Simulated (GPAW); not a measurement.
# VH₂: crystal density minus free atoms

VH₂ (space group Fm3̄m, No. 225), with a = 4.226 Å. The map shows the electron density less that of free, spherical, neutral atoms set at the same places, in a plane through a V atom and its nearest H neighbour. It comes from a density by PBE in GPAW (a 550 eV cutoff and 9 × 9 × 9 k-points). The cell and the atoms were relaxed with PBE first. The run is spin-polarised and started ferromagnetic. Red marks more electrons than in the free atoms, blue fewer; grey discs hide the 0.65 Å about each nucleus in or near the plane.

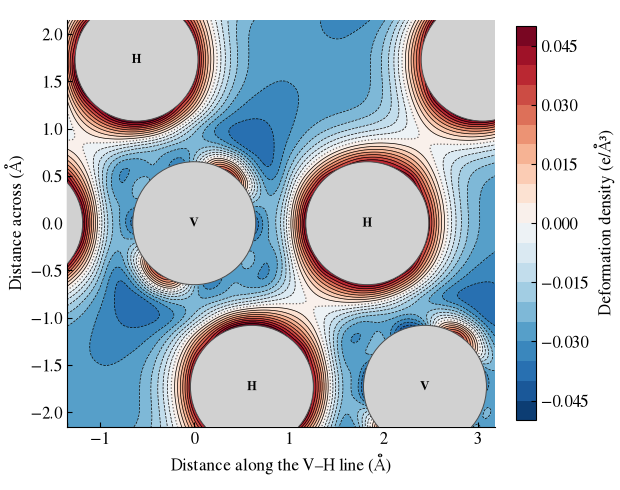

V and H are 1.83 Å apart. Halfway between them the deformation density is −0.019 e/Å³. Summed over the region nearest to each atom, the charges are H −0.09 e and V +0.19 e (positive: electrons lost). Charges counted in this way are much smaller than oxidation numbers. The run says nothing on whether this crystal structure is the stable one.

Values given without a source come from calculations.

Run time: 46 s on 1 thread of Intel Xeon at 2.80GHz (Skylake/Cascade Lake), shared host (GPAW, SCF and density, PBE, spin-polarised, VH2, 3 atoms, k-mesh 9×9×9, cutoff 550 eV).
